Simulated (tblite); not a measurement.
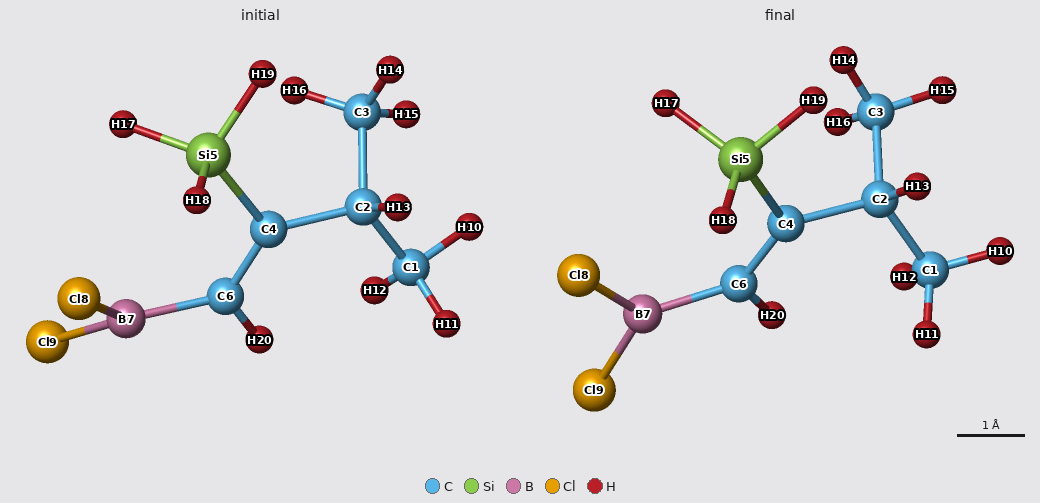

The structure of C5H11BCl2Si before (left) and after (right) a relaxation, at one scale.

The picture is a ball-and-stick view, seen at a tilt.

The calculation used GFN2-xTB geometry optimisation, gas phase in tblite 0.8.0. 

**What changed between the two?**

After 128 geometry steps the energy has fallen by 1.109 eV. H14 moves most after the best rigid fit: 1.12 Å. Largest moves by element: H 1.12 Å, Cl 0.85 Å, Si 0.43 Å, C 0.29 Å, B 0.16 Å. Among the contacts that change: Si5–Cl8 2.910 → 3.061 Å, B7–Cl9 1.864 → 1.730 Å, B7–Cl8 1.833 → 1.725 Å, C1–H10 1.143 → 1.088 Å. Bond angles that change, for instance: H10–C1–H11 101.8° → 108.4°, C2–C3–H14 104.8° → 110.7°, C2–C1–H12 117.2° → 111.4°. Among other motions, groups turn about C2–C3 by about 50°, C6–B7 by about 40°, C1–C2 by about 35°. Cost: 2.6 s on 1 thread of Arm Neoverse N1 (shared host).
